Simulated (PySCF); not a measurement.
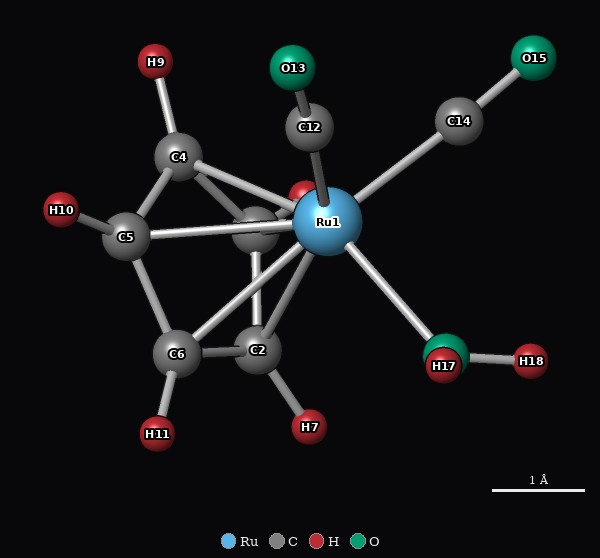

Fig. 1: The structure (ball-and-stick view, seen at a tilt; atoms are numbered from 1 in the order of the input). Sticks mark near contacts.

## Run report: C$_{7}$H$_{7}$O$_{3}$Ru (charge +1), excited-state calculation

The run: excited-state calculation of C$_{7}$H$_{7}$O$_{3}$Ru, charge +1. Method and program: TDDFT CAM-B3LYP/def2-SVPD, vertical, gas phase, core orbitals frozen in the response (PySCF 2.14.0).

The geometry comes from this level: PBE0-D3(BJ)/def2-SVP. It belongs to a series of runs on one base structure; here: one ligand: CO to H2O.

## Input file
```
{"job": {"kind": "uv", "xc": "CAM-B3LYP", "basis": "def2-SVPD", "ip": false, "nstates": 10}, "charge": 1, "multiplicity": 1}
Ru     0.075138     0.073841    -0.479696
C     -1.180272    -0.139710     1.363226
C     -0.536031     1.116474     1.394020
C      0.883685     0.895733     1.359907
C      1.096314    -0.524991     1.410191
C     -0.162960    -1.162632     1.373366
H     -2.256818    -0.308608     1.355343
H     -1.027861     2.089740     1.404572
H      1.654213     1.663769     1.414812
H      2.066636    -1.021994     1.435085
H     -0.338024    -2.238220     1.374125
C      1.632286    -0.270418    -1.496716
O      2.612506    -0.453653    -2.043278
C     -0.264555     1.620785    -1.513105
O     -0.445698     2.595791    -2.069697
O     -1.194044    -1.206608    -1.709289
H     -0.789799    -1.906784    -2.237871
H     -1.881033    -0.805584    -2.257245
```

The first line tells a small driver script what to run in PySCF; the rest is the geometry in Å.

Launch command:
```bash
OMP_NUM_THREADS=1 python <driver script> task.json out
```

## The program's output
```
coarse grid: 77192 points
cycle   1  E = -589.8140986672  dE = -6.680e+00  |g| = 2.028e+00  |ddm| = 1.229e+01
cycle   2  E = -584.3012378970  dE =  5.513e+00  |g| = 4.675e+00  |ddm| = 1.538e+01
cycle   3  E = -590.5674187767  dE = -6.266e+00  |g| = 9.513e-01  |ddm| = 1.463e+01
cycle   4  E = -590.7078174433  dE = -1.404e-01  |g| = 4.724e-01  |ddm| = 1.463e+00
cycle   5  E = -590.7460986780  dE = -3.828e-02  |g| = 1.163e-01  |ddm| = 7.652e-01
cycle   6  E = -590.7488369379  dE = -2.738e-03  |g| = 3.741e-02  |ddm| = 4.082e-01
cycle   7  E = -590.7491842792  dE = -3.473e-04  |g| = 1.239e-02  |ddm| = 1.476e-01
cycle   8  E = -590.7492520653  dE = -6.779e-05  |g| = 6.154e-03  |ddm| = 5.135e-02
cycle   9  E = -590.7492732111  dE = -2.115e-05  |g| = 2.513e-03  |ddm| = 4.769e-02
cycle  10  E = -590.7492750118  dE = -1.801e-06  |g| = 1.406e-03  |ddm| = 7.777e-03
final grid: 163912 points
cycle  11  E = -590.7491522646  dE =  1.345e-06  |g| = 3.167e-03  |ddm| = 1.773e-02
cycle  12  E = -590.7491399369  dE =  1.233e-05  |g| = 8.526e-03  |ddm| = 1.980e-02
cycle  13  E = -590.7491542481  dE = -1.431e-05  |g| = 6.022e-04  |ddm| = 1.436e-02
cycle  14  E = -590.7491543208  dE = -7.264e-08  |g| = 7.154e-05  |ddm| = 1.296e-03
cycle  15  E = -590.7491543293  dE = -8.548e-09  |g| = 5.734e-05  |ddm| = 5.974e-04
cycle  16  E = -590.7491543309  dE = -1.517e-09  |g| = 1.490e-05  |ddm| = 2.710e-04
cycle  17  E = -590.7491543309  dE = -9.231e-11  |g| = 6.205e-06  |ddm| = 6.273e-05
```

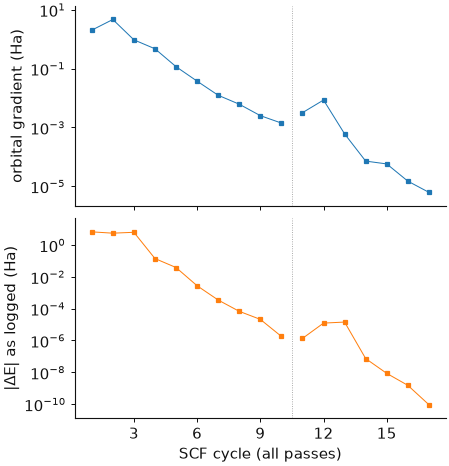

Fig. 2: Convergence of the self-consistent field: orbital gradient and size of the energy change against the SCF cycle. The dotted line marks the change from a coarse to the final integration grid. The first 10 cycles use a coarse grid, the final grid takes over at cycle 11, and the field converges after 17 cycles in all.

```
converged SCF energy = -590.7491543309

Static polarisability (au): isotropic 109.432, principal 90.129 110.000 128.166

Singlet excitations
state   eV       nm        f      main configurations
  1   3.3918    365.5   0.00696   H->L 0.82
  2   3.6798    336.9   0.00460   H-2->L 0.43, H-1->L 0.42
  3   4.2191    293.9   0.00887   H-2->L 0.40, H-1->L 0.39, H-3->L 0.12
  4   4.6312    267.7   0.01227   H->L+1 0.78
  5   4.9860    248.7   0.00042   H-1->L+1 0.69, H-2->L+1 0.14
  6   5.1184    242.2   0.00000   H-2->L+1 0.63, H-1->L+1 0.12
  7   5.4736    226.5   0.00263   H-4->L 0.39, H->L+2 0.31, H->L 0.10
  8   5.5572    223.1   0.01314   H->L+2 0.47, H-4->L 0.35
  9   5.6288    220.3   0.04663   H-3->L 0.55, H-1->L+2 0.10
 10   5.6947    217.7   0.00002   H->L+3 0.68

Triplet excitations (Tamm-Dancoff, eV): 2.7803 3.1470 3.6545 4.0145
```

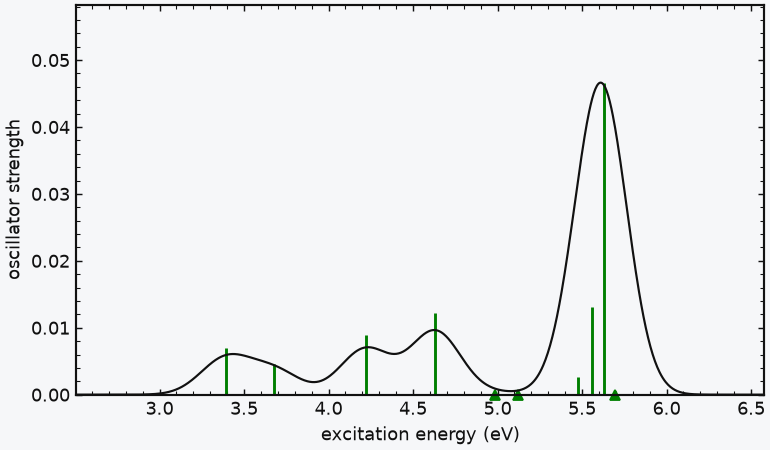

Fig. 3: Computed excitations as sticks (degenerate states added up, dark ones marked on the axis), with a Gaussian envelope of 0.35 eV full width at half maximum, scaled to the tallest. Of the 10 states the lowest lies at 3.39 eV (f = 0.007); the strongest line is at 5.63 eV, or 220 nm (f = 0.047).

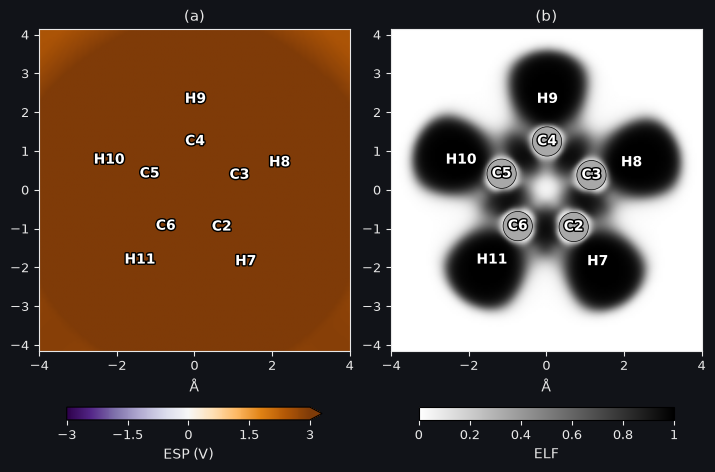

Fig. 4: (a) molecular electrostatic potential; (b) electron localisation function on the plane of atoms C3, C2 and C6. Grey discs, where drawn, cover atomic cores. The section cuts through C and H sites. The potential has no marked negative region in this plane.

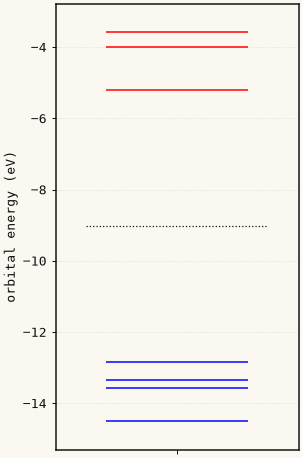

Fig. 5: Orbital energies near the frontier; the dotted line parts filled from empty levels, and levels within 0.02 eV of each other stand side by side. Highest filled −12.84 eV, lowest empty −5.20 eV, 7.64 eV apart.

## Key numbers

| quantity | value |
| --- | --- |
| outcome | converged |
| total energy | −590.749154 hartree |
| HOMO | −12.84 eV |
| LUMO | −5.20 eV |
| mean polarisability | 109.43 a.u. |
| lowest singlet excitation | 3.39 eV |
| hardware | 1 CPU thread, shared host |
| wall time | 4.2 min |
| peak memory | 1.8 GiB |

Spin–orbit coupling is left out, which matters for the heavy atoms.

Hardware: one thread of Arm Neoverse V2. The machine was shared with other jobs.
